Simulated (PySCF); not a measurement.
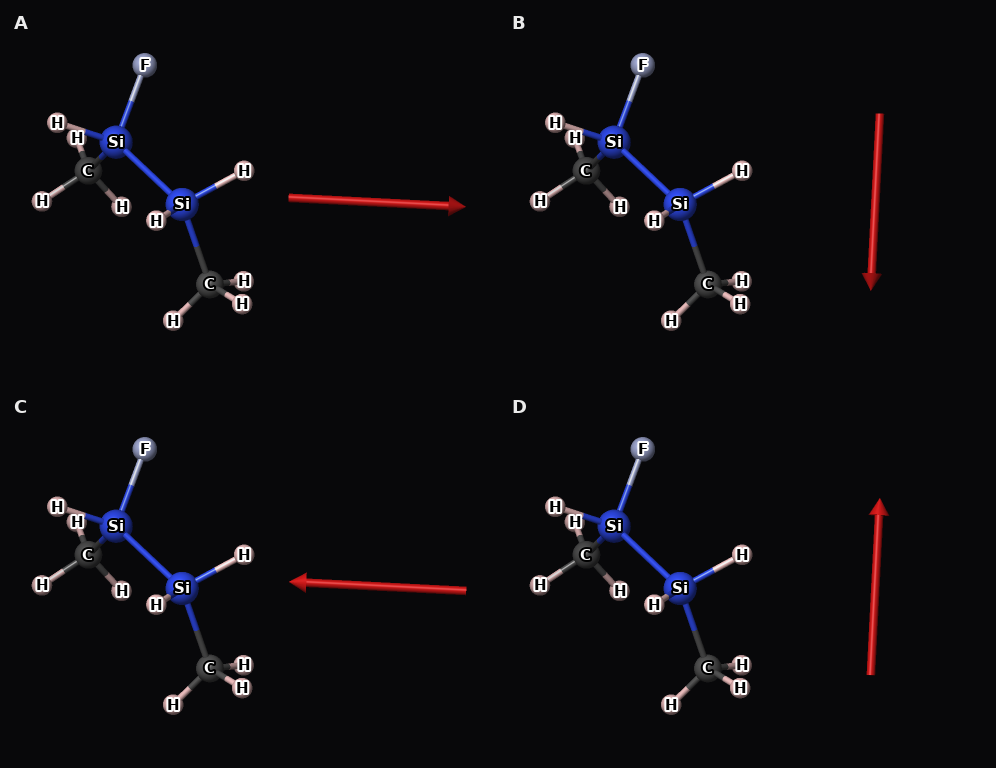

The same molecule four times, each with an arrow. Geometry: a frame of a GFN2-xTB molecular-dynamics simulation, not a minimum. Method: PBE0/pcSseg-1, gas phase (PySCF 2.14.0).

### Which arrow points along the dipole moment, from the negative to the positive end?

B. The dipole moment is 3.08 D.

Cost: the PBE0/pcSseg-1 NMR shielding run behind this (14 atoms in its input) took 5.6 s of wall time on one thread of AMD EPYC 9R45, with a peak memory of 0.73 GiB. The host was shared with other jobs.
